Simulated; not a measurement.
## Frequency calculation of CH$_{7}$NSn

The run: frequency calculation of CH$_{7}$NSn. Method and program: HF/3-21G, RHF.

The geometry was optimised with HF/3-21G. Figures and captions count atoms from 1; the log counts them from 0 in places.

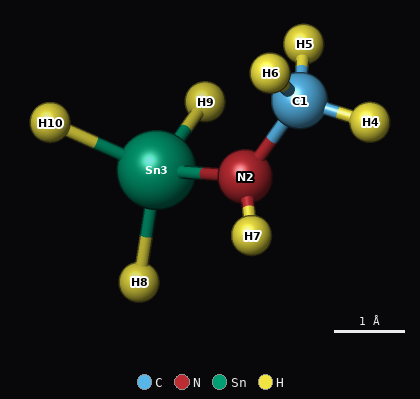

Figure 1. The structure as given in the input (ball-and-stick view, seen at a tilt; atoms are numbered from 1 in the order of the input). Sticks mark near contacts. Bond lengths as drawn: C–H 1.08 to 1.09 Å, C–N 1.47 Å, H–N 1.00 Å, H–Sn 1.74 to 1.75 Å and N–Sn 2.00 Å.

Input file:
```yaml
crystal:
  periodic: [false, false, false]
  atoms:
    - symbol: C
      position_ang: [-0.939320, 0.792933, -0.931913]
    - symbol: "N"
      position_ang: [-0.067516, -0.342459, -0.598489]
    - symbol: Sn
      position_ang: [0.928975, -0.629726, 1.106117]
    - symbol: H
      position_ang: [-1.841505, 0.457328, -1.434584]
    - symbol: H
      position_ang: [-1.248800, 1.301536, -0.025097]
    - symbol: H
      position_ang: [-0.452381, 1.527053, -1.570447]
    - symbol: H
      position_ang: [0.072302, -0.964883, -1.371371]
    - symbol: H
      position_ang: [1.372600, -2.312140, 1.163347]
    - symbol: H
      position_ang: [-0.118645, -0.217247, 2.434919]
    - symbol: H
      position_ang: [2.377590, 0.336506, 1.230417]
basis:
  gaussian:
    orbitals: 3-21G.json
hamiltonian:
  xc: hf
phonons:
  temperatures: {t_min: 298.15, t_max: 298.15, t_step: 1}
```

Hardware: 1 thread of Arm Neoverse V2, 112 GiB of memory available, shared host.

Launch command:
```bash
dft run run.yaml --threads 1 --pin off --max-ram 3480MiB --events-out events.jsonl --progress --plain --runs-dir runs
```

The program's output:
```
Functional definition: HF
  name "HF"
  exchange = exact_x
  correlation = 0
884 factors; integrals over basis functions are off by at most 4.8e-4 eV
mean field evaluation 1: about -165784.2113 eV, gradient 2.7e1 eV
mean field evaluation 2: about -165784.2190 eV, gradient 2.7e1 eV
mean field evaluation 4: about -165785.7025 eV, gradient 2.4e0 eV
mean field evaluation 8: about -165785.7177 eV, gradient 3.2e-4 eV
mean field -165785.71768041 eV, -6092.5127511595 hartree, gradient 1.1e-5 eV, S^2 0.000000; 0 other end points of the search recorded, 0 dependent functions left out
the calculation of the forces begins
reference -165785.71768041 eV, -6092.5127511595 hartree; 35, 35 occupied and 30, 30 virtual orbitals, 884 factors
these checks for a lower state are left out or cut short: stability, starts, cluster_reference, orbital_swaps, neighbouring_geometries, increment
884 factors; integrals over basis functions are off by at most 4.8e-4 eV
mean field evaluation 16: about -165785.7175 eV, gradient 4.3e-5 eV
mean field -165785.71750837 eV, -6092.5127448373 hartree, gradient 1.7e-6 eV, S^2 0.000000; 0 other end points of the search recorded, 0 dependent functions left out
[... from here on the field's lines of each further geometry are left out, up to the last ...]
the calculation of the forces begins
reference -165785.71767531 eV, -6092.5127509720 hartree; 35, 35 occupied and 30, 30 virtual orbitals, 884 factors
these checks for a lower state are left out or cut short: stability, starts, cluster_reference, orbital_swaps, neighbouring_geometries, increment
884 factors; integrals over basis functions are off by at most 4.8e-4 eV
mean field evaluation 416: about -165785.7093 eV, gradient 6.9e-2 eV
mean field -165785.71767478 eV, -6092.5127509526 hartree, gradient 5.8e-6 eV, S^2 0.000000; 0 other end points of the search recorded, 0 dependent functions left out
the calculation of the forces begins
reference -165785.71767478 eV, -6092.5127509526 hartree; 35, 35 occupied and 30, 30 virtual orbitals, 884 factors
Total energy: -165785.71768041 eV, -6092.5127511595 hartree
Atom 0 at    -0.939320     0.792933    -0.931913 Å, force     0.001064    -0.001245     0.000641 eV/Å
Atom 1 at    -0.067516    -0.342459    -0.598489 Å, force    -0.001755     0.001023    -0.000625 eV/Å
Atom 2 at     0.928975    -0.629726     1.106117 Å, force     0.000735    -0.000000    -0.000036 eV/Å
Atom 3 at    -1.841505     0.457328    -1.434584 Å, force     0.000119     0.000284    -0.000110 eV/Å
Atom 4 at    -1.248800     1.301536    -0.025097 Å, force    -0.000241     0.000006    -0.000191 eV/Å
Atom 5 at    -0.452381     1.527053    -1.570447 Å, force    -0.000300     0.000091     0.000211 eV/Å
Atom 6 at     0.072302    -0.964883    -1.371371 Å, force     0.000443    -0.000187     0.000485 eV/Å
Atom 7 at     1.372600    -2.312140     1.163347 Å, force     0.000056    -0.000013    -0.000081 eV/Å
Atom 8 at    -0.118645    -0.217247     2.434919 Å, force    -0.000429     0.000275    -0.000402 eV/Å
Atom 9 at     2.377590     0.336506     1.230417 Å, force     0.000307    -0.000234     0.000108 eV/Å
Dipole moment:    -0.052129     0.022972    -0.152568 e Å
Vibrations: 63.37 108.46 243.80 464.71 540.16 566.58 658.05 746.31 793.73 819.25 1153.31 1206.09 1242.61 1544.66 1623.52 1677.16 1704.71 1959.35 1979.78 2006.78 3151.50 3194.43 3223.96 3744.36 cm⁻¹, zero-point energy 2.133561 eV
```

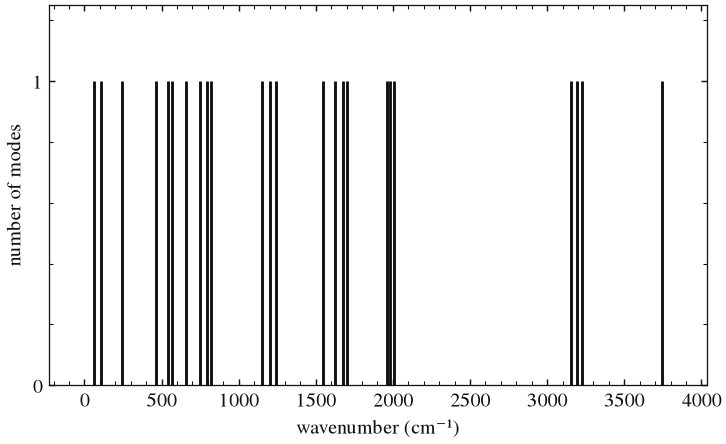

Figure 2. Harmonic vibrational wavenumbers from the force constants; neighbouring modes closer than 17 cm⁻¹ are counted in one stick. 24 modes from 63 to 3744 cm⁻¹, none imaginary.

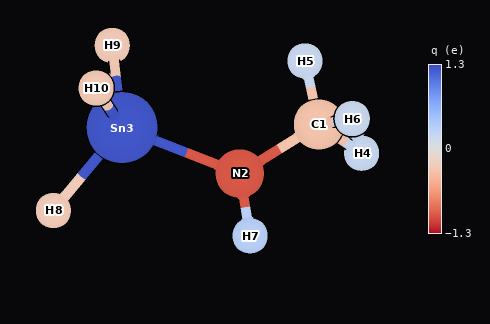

Figure 3. Mulliken charges, as the colour of each atom (ball-and-stick view, seen on its broad side; atoms are numbered from 1 in the order of the input; Mulliken charges depend strongly on the basis). By element: C −0.33, N −1.01, Sn +1.23 and H −0.27 to +0.32 e.

Key numbers:

| quantity | value |
| --- | --- |
| outcome | converged |
| total energy | −6092.512751 hartree |
| basis functions | 65 |
| largest force | 0.002 eV/Å |
| zero-point energy | 0.078407 hartree |
| dipole moment | 0.78 D |
| wavenumbers, lowest and highest | 63 and 3744 cm⁻¹ |
| wall time | 69 s |
| peak memory | 0.14 GiB |
